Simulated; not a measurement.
# Phonon branches of HfO₂

A single layer of HfO₂ with a hexagonal cell, 1.9 Å from its lowest to its highest nuclei; a = 3.196 Å in the plane. The phonons were computed with LDA from force constants that density-functional perturbation theory gave on 6 × 6 × 1 wavevectors. The density of states beside it is slightly smoothed.

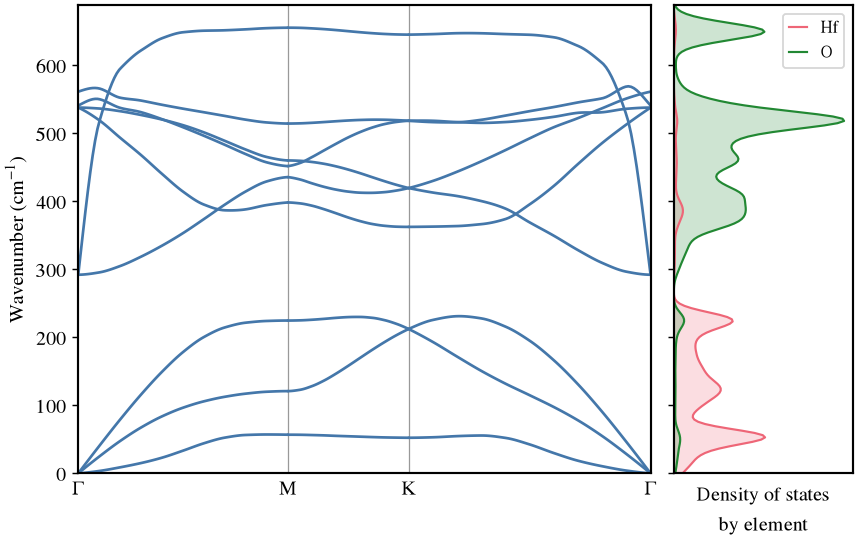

The primitive cell holds three atoms, which makes nine branches: three acoustic ones and six optical ones. The top of the dispersion is 656 cm⁻¹, reached at M. Between 231 and 292 cm⁻¹ there are no modes; this gap parts the acoustic from the optical branches on these lines. Half of the modes lie below 412 cm⁻¹, and the density of states is highest near 518 cm⁻¹. The zero-point energy comes to 68 meV per atom.

| point | frequencies (cm⁻¹) |
| --- | --- |
| Γ | 0.0 (3×), 292 (2×), 538 (2×), 541, 562 |
| M | 56.9, 121, 225, 398, 436, 452, 460, 515, 656 |
| K | 52.4, 212 (2×), 363, 420 (2×), 519 (2×), 645 |

Run time: 6.4 min on 8 threads of Arm Neoverse V2, shared host (DFPT phonons, LDA, HfO2, 3 atoms, k-mesh 12×12×1, cutoff 420 eV, q-mesh 6×6×1).
